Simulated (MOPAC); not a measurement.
**C2H6OSi2 (SMILES [SiH3]C1=C[SiH2]O1): MNDOD**

Aim: the adiabatic ionisation energy of C2H6OSi2 at MNDOD, from 2 runs. 

The calculation is run with MOPAC 23.2.5.

6 further runs of the same task are left out: 6 set aside as unsound or not needed.

**1. The system as given**

C2H6OSi2: 11 atoms, total charge 0, spin state singlet. As SMILES, `[SiH3]C1=C[SiH2]O1`. All atoms were displaced at random from a relaxed shape. The run starts from this shape.

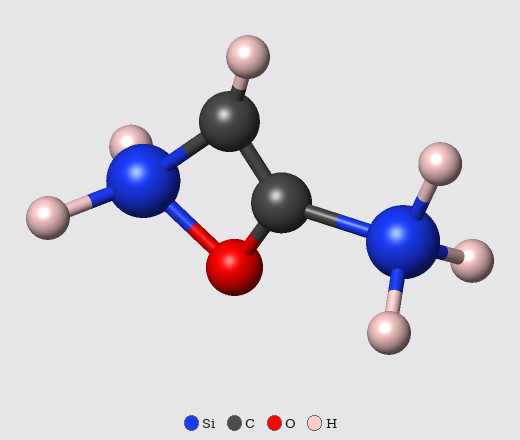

Viewed from a chosen angle; silicon blue, carbon dark grey, oxygen red, hydrogen pink.

**2. A structure relaxation at MNDOD**

File mol.mop:

```
CYCLES=300 GNORM=0.01 GRADIENTS EF DISP CHARGE=0 BONDS MNDOD AUX(PRECISION=9) THREADS=1
C2H6OSi2

Si    -1.842552 +1     0.419472 +1     0.628860 +1
C     -0.095983 +1     0.028946 +1     0.031581 +1
C      0.910396 +1    -0.650241 +1     0.584328 +1
Si     1.799736 +1    -0.247411 +1    -0.956421 +1
O      0.262197 +1     0.494396 +1    -1.231124 +1
H     -2.006164 +1     1.896533 +1     0.689096 +1
H     -2.833465 +1    -0.153302 +1    -0.314374 +1
H     -2.015562 +1    -0.162006 +1     1.968342 +1
H      0.923417 +1    -1.160779 +1     1.544476 +1
H      2.913565 +1     0.748870 +1    -0.954150 +1
H      2.082387 +1    -1.290654 +1    -1.958442 +1
```

Started as:

```bash
$ mopac mol.mop
```

mol.out:

```text
MOPAC v23.2.5
MNDOD CALCULATION RESULTS
[...]
 *  GNORM      - EXIT WHEN GRADIENT NORM DROPS BELOW 0.010
[...]
           Empirical Formula: C2 H6 O Si2  =    11 atoms
      MOLECULAR POINT GROUP   :   Cs
[...]
 CYCLE:     1 TIME:   0.016 TIME LEFT:  2.00D  GRAD.:   232.030 HEAT:  5.804437
[...]
 CYCLE:    50 TIME:   0.008 TIME LEFT:  2.00D  GRAD.:     0.032 HEAT: -10.66511
[...]
     SCF FIELD WAS ACHIEVED
[...]
                              SUM =        -10.66511 KCAL/MOL = FINAL HEAT OF FORMATION
          TOTAL ENERGY            =       -834.75303 EV
          ELECTRONIC ENERGY       =      -2739.29636 EV
          CORE-CORE REPULSION     =       1904.54333 EV
          COSMO AREA              =        149.37 SQUARE ANGSTROMS
          COSMO VOLUME            =        146.77 CUBIC ANGSTROMS
          GRADIENT NORM           =          0.03167          =       0.00955 PER ATOM
          IONIZATION POTENTIAL    =         10.078321 EV
          HOMO LUMO ENERGIES (EV) =        -10.078 -0.060
          NO. OF FILLED LEVELS    =         14
          MOLECULAR WEIGHT        =        102.2398         POINT GROUP:  Cs
[...]
                             CARTESIAN COORDINATES
   1   Si       -1.895448608     0.435354100     0.645713230
   2    C       -0.169417928     0.047107736     0.038596183
   3    C        0.912413942    -0.645858843     0.567586714
   4   Si        1.876439027    -0.259432328    -0.995786404
   5    O        0.255132769     0.503519311    -1.230142774
   6    H       -2.074745834     1.829264737     0.739545360
   7    H       -2.852383165    -0.118084999    -0.227103146
   8    H       -2.033881051    -0.144263503     1.924324577
   9    H        1.030836627    -1.159584903     1.511620397
  10    H        2.958158750     0.635658467    -0.935288316
  11    H        2.185206764    -1.298880493    -1.889648517
           Empirical Formula: C2 H6 O Si2  =    11 atoms
[...]
              NET ATOMIC CHARGES AND DIPOLE CONTRIBUTIONS
  ATOM NO.   TYPE          CHARGE      No. of ELECS.   s-Pop       p-Pop       d-Pop
    1         Si           1.193697        2.8063     0.97650     1.62156     0.20825
    2          C          -0.153327        4.1533     1.29247     2.86086
    3          C          -0.411386        4.4114     1.29618     3.11520
    4         Si           1.047177        2.9528     1.00342     1.61881     0.33060
    5          O          -0.400982        6.4010     1.81787     4.58311
    6          H          -0.287891        1.2879     1.28789
    7          H          -0.287891        1.2879     1.28789
    8          H          -0.295930        1.2959     1.29593
    9          H           0.108941        0.8911     0.89106
   10          H          -0.256190        1.2562     1.25619
   11          H          -0.256217        1.2562     1.25622
 DIPOLE           X         Y         Z       TOTAL
 POINT-CHG.     0.315    -0.489     0.736     0.938
 HYBRID         0.557    -0.246     0.048     0.611
 SUM            0.873    -0.734     0.784     1.384
[...]
 * JOB ENDED NORMALLY *
[...]
```

Run time: 0.53 s. Hardware: 1 thread of AMD EPYC 7R43 (Zen 3), shared host.

Step by step:

```csv
step,energy from the first frame kept (eV),largest force (eV/Å)
0,0.0000,6.0365
2,-0.4638,3.5062
4,-0.6426,1.1884
6,-0.6747,0.5439
8,-0.6928,0.5079
10,-0.7098,0.1934
12,-0.7126,0.0621
14,-0.7139,0.0358
16,-0.7141,0.0149
18,-0.7141,0.0093
20,-0.7142,0.0065
22,-0.7142,0.0060
24,-0.7142,0.0039
26,-0.7142,0.0025
28,-0.7142,0.0028
30,-0.7142,0.0012
32,-0.7142,0.0014
34,-0.7142,0.0009
36,-0.7142,0.0006
38,-0.7142,0.0007
40,-0.7142,0.0005
42,-0.7142,0.0008
44,-0.7140,0.0140
46,-0.7142,0.0013
48,-0.7142,0.0006
49,-0.7142,0.0007
```

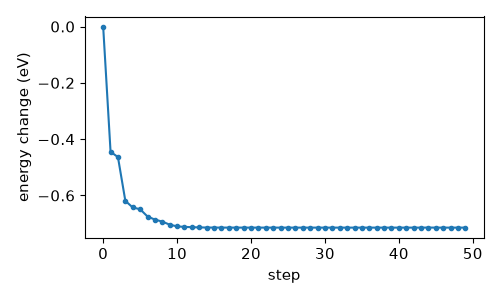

Energy along the run.

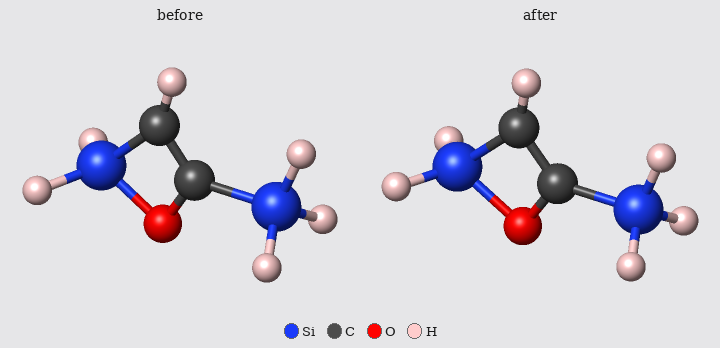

Before and after, at one scale.

After the run. Bond lengths: Si1–C2 1.870 Å, C2–C3 1.389 Å, C3–Si4 1.877 Å, C2–O5 1.414 Å, Si4–O5 1.807 Å, Si1–H6 1.409 Å, Si1–H7 1.408 Å, Si1–H8 1.411 Å, C3–H9 1.081 Å, Si4–H10 1.405 Å, Si4–H11 1.405 Å. Some angles: Si1–C2–C3 134.3°, Si1–C2–O5 120.1°, C3–C2–O5 105.6°, C2–C3–Si4 88.9°, C3–Si4–O5 74.6°, C2–O5–Si4 91.0°, C2–Si1–H6 110.2°, C2–Si1–H7 110.1°, C2–Si1–H8 107.4°, C2–C3–H9 130.9°.

**3. The doublet cation: a structure relaxation at MNDOD**

File c2h6osi2.mop:

```
MNDOD GNORM=0.05 CYCLES=300 CHARGE=1 DISP UHF AUX(PRECISION=9) THREADS=1
job C2H6OSi2

Si -1.895449 1 0.435354 1 0.645713 1
C -0.169418 1 0.047108 1 0.038596 1
C 0.912414 1 -0.645859 1 0.567587 1
Si 1.876439 1 -0.259432 1 -0.995786 1
O 0.255133 1 0.503519 1 -1.230143 1
H -2.074746 1 1.829265 1 0.739545 1
H -2.852383 1 -0.118085 1 -0.227103 1
H -2.033881 1 -0.144264 1 1.924325 1
H 1.030837 1 -1.159585 1 1.511620 1
H 2.958159 1 0.635658 1 -0.935288 1
H 2.185207 1 -1.298880 1 -1.889649 1
```

Started as:

```bash
$ mopac c2h6osi2.mop
```

c2h6osi2.out:

```text
MOPAC v23.2.5
MNDOD CALCULATION RESULTS
[...]
 *  GNORM      - EXIT WHEN GRADIENT NORM DROPS BELOW 0.050
[...]
           Empirical Formula: C2 H6 O Si2  =    11 atoms
      MOLECULAR POINT GROUP   :   Cs
[...]
 CYCLE:     1 TIME:   0.016 TIME LEFT:  2.00D  GRAD.:   226.052 HEAT:  208.3851
[...]
 CYCLE:    33 TIME:   0.008 TIME LEFT:  2.00D  GRAD.:     0.040 HEAT:  188.7774
[...]
     SCF FIELD WAS ACHIEVED
[...]
                              SUM =        188.77738 KCAL/MOL = FINAL HEAT OF FORMATION
          TOTAL ENERGY            =       -826.10455 EV
          ELECTRONIC ENERGY       =      -2705.80340 EV
          CORE-CORE REPULSION     =       1879.69884 EV
          COSMO AREA              =        153.13 SQUARE ANGSTROMS
          COSMO VOLUME            =        150.70 CUBIC ANGSTROMS
          GRADIENT NORM           =          0.04038          =       0.01217 PER ATOM
          IONIZATION POTENTIAL    =         16.403968 EV
          ALPHA SOMO LUMO (EV)    =        -16.404 -6.227
          BETA  SOMO LUMO (EV)    =        -17.210 -7.240
          NO. OF ALPHA ELECTRONS  =         14
          NO. OF BETA  ELECTRONS  =         13
          MOLECULAR WEIGHT        =        102.2398         POINT GROUP:  Cs
[...]
                             CARTESIAN COORDINATES
   1   Si       -2.013282244     0.459226981     0.692852673
   2    C       -0.210455822     0.095879935    -0.028786383
   3    C        0.955058358    -0.649641367     0.543701421
   4   Si        2.000490798    -0.301313092    -1.010902925
   5    O        0.230889894     0.491752812    -1.191444106
   6    H       -2.072670598     1.851300325     0.764034904
   7    H       -2.873249538    -0.134806272    -0.231167486
   8    H       -1.975549418    -0.178726873     1.935082287
   9    H        1.034013969    -1.152425839     1.500844550
  10    H        2.979901189     0.678399349    -0.932190976
  11    H        2.178965043    -1.332999629    -1.921314384
           Empirical Formula: C2 H6 O Si2  =    11 atoms
[...]
              NET ATOMIC CHARGES AND DIPOLE CONTRIBUTIONS
  ATOM NO.   TYPE          CHARGE      No. of ELECS.   s-Pop       p-Pop       d-Pop
    1         Si           1.241622        2.7584     1.00378     1.57423     0.18037
    2          C           0.091156        3.9088     1.37391     2.53494
    3          C          -0.311984        4.3120     1.36167     2.95032
    4         Si           1.231115        2.7689     1.03035     1.47710     0.26144
    5          O          -0.252280        6.2523     1.81732     4.43496
    6          H          -0.245450        1.2455     1.24545
    7          H          -0.245357        1.2454     1.24536
    8          H          -0.255920        1.2559     1.25592
    9          H           0.158945        0.8411     0.84106
   10          H          -0.205907        1.2059     1.20591
   11          H          -0.205939        1.2059     1.20594
 DIPOLE           X         Y         Z       TOTAL
 POINT-CHG.     1.422    -0.912     0.704     1.830
 HYBRID         0.535    -0.255     0.086     0.598
 SUM            1.957    -1.167     0.789     2.411
[...]
                    (S**2)  =    0.769758
[...]
 * JOB ENDED NORMALLY *
[...]
```

It took 0.36 s on 1 thread of AMD EPYC 7R43 (Zen 3), shared host.

Step by step:

```csv
step,energy from the first frame kept (eV),largest force (eV/Å)
0,0.0000,6.0120
2,-0.6864,2.3388
4,-0.8267,0.8785
6,-0.8469,0.1290
8,-0.8483,0.0475
10,-0.8490,0.0461
12,-0.8495,0.0404
14,-0.8499,0.0209
16,-0.8500,0.0191
18,-0.8501,0.0200
20,-0.8502,0.0110
22,-0.8503,0.0063
24,-0.8503,0.0055
26,-0.8503,0.0020
28,-0.8503,0.0014
30,-0.8503,0.0023
32,-0.8503,0.0009
```

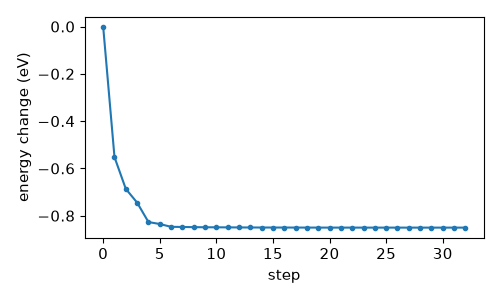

Energy along the run.

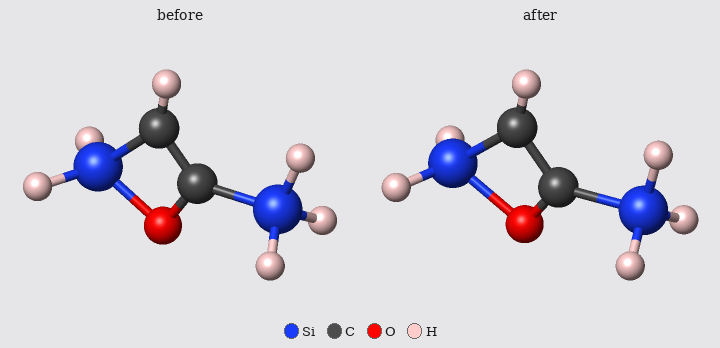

Before and after, at one scale.

After the run. Bond lengths: Si1–C2 1.976 Å, C2–C3 1.497 Å, C3–Si4 1.906 Å, C2–O5 1.305 Å, Si4–O5 1.948 Å, Si1–H6 1.395 Å, Si1–H7 1.395 Å, Si1–H8 1.397 Å, C3–H9 1.084 Å, Si4–H10 1.388 Å, Si4–H11 1.387 Å. Some angles: Si1–C2–C3 131.5°, Si1–C2–O5 125.3°, C3–C2–O5 103.2°, C2–C3–Si4 91.4°, C3–Si4–O5 69.6°, C2–O5–Si4 95.8°, C2–Si1–H6 103.9°, C2–Si1–H7 104.0°, C2–Si1–H8 102.5°, C2–C3–H9 128.7°.

**4. Results**

At MNDOD:

| quantity | value |
| --- | --- |
| run 1, MNDOD: total energy at the end | -30.67661 Eh |
| run 1, MNDOD: dipole moment | 1.38 D |
| run 1, MNDOD: HOMO energy | -10.08 eV |
| run 1, MNDOD: LUMO energy | -0.06 eV |
| run 1, MNDOD: HOMO–LUMO gap | 10.02 eV |
| run 1, MNDOD: heat of formation | -10.7 kcal/mol |
| doublet cation: total energy at the end | -30.35878 Eh |
| doublet cation: HOMO energy (over α and β) | -16.40 eV |
| doublet cation: LUMO energy (over α and β) | -7.24 eV |
| doublet cation: heat of formation | 188.8 kcal/mol |
| doublet cation: ⟨S²⟩ | 0.770 |
| adiabatic ionisation energy (to the doublet cation, no zero-point term) | 8.649 eV |

In words: The adiabatic ionisation energy (to the doublet cation, no zero-point term) is 8.65 eV (834 kJ/mol). The optimisation (run 1, MNDOD) took 49 steps and changed the energy by -0.714 eV. The optimisation (doublet cation) took 32 steps and changed the energy by -0.850 eV.
